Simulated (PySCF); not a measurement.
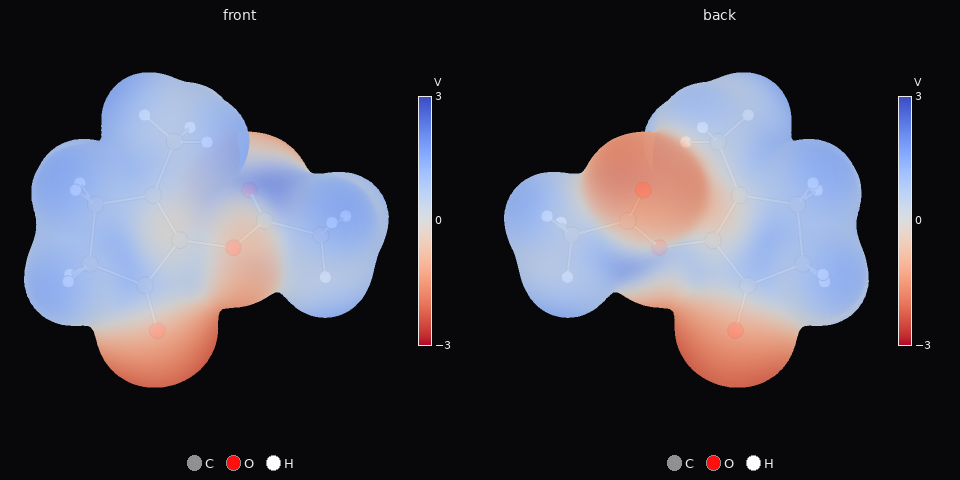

Figure. C8H10O3 (SMILES CC(=O)OC1=C(C)CCC1=O). The electrostatic potential painted on the density surface at 0.004 e/bohr³, seen from the front and from behind; red is negative and blue positive.

Geometry: GFN2-xTB.

Computed with PBE0/pcSseg-1, SCF density, gas phase, non-relativistic (PySCF 2.14.0).

Input file:

```
{"job": {"kind": "nmr", "xc": "PBE0", "basis": "pcSseg-1"}, "charge": 0, "multiplicity": 1}
C      3.465942     0.428871     0.201359
C      2.045697     0.370736    -0.288682
O      1.622742     0.895353    -1.283312
O      1.296670    -0.364461     0.551581
C     -0.045738    -0.544905     0.286676
C     -0.983916     0.397283     0.089585
C     -0.804750     1.870246     0.085265
C     -2.324592    -0.228201    -0.149649
C     -2.090870    -1.736443    -0.044915
C     -0.602826    -1.905984     0.210051
O     -0.009638    -2.949631     0.319955
H      3.498405     0.958334     1.151065
H      3.833929    -0.580874     0.364676
H      4.083441     0.942799    -0.528459
H     -1.758893     2.377089     0.203173
H     -0.126221     2.181041     0.878525
H     -0.354814     2.175842    -0.861211
H     -3.044875     0.129360     0.589133
H     -2.699011     0.061316    -1.133848
H     -2.645718    -2.189646     0.776824
H     -2.363884    -2.271185    -0.954156
```

Run with:

```sh
OMP_NUM_THREADS=1 python probes_run.py task.json out
```

Q: Where is the surface potential most negative and most positive?

A: The most negative region (about −2.1 V, or −48 kcal/mol for a unit charge) lies over O11, the most positive (about +1.5 V, or +35 kcal/mol for a unit charge) over the π face of C2. O11 is a likely acceptor of a hydrogen bond.

Q: What dipole moment does the calculation give?

A: Its dipole moment is 3.47 D.

The PBE0/pcSseg-1 NMR shielding run behind this (21 atoms in its input) took 68 s of wall time on one thread of Arm Neoverse V1, with a peak memory of 1.1 GiB. The host was shared, so the time is rough.
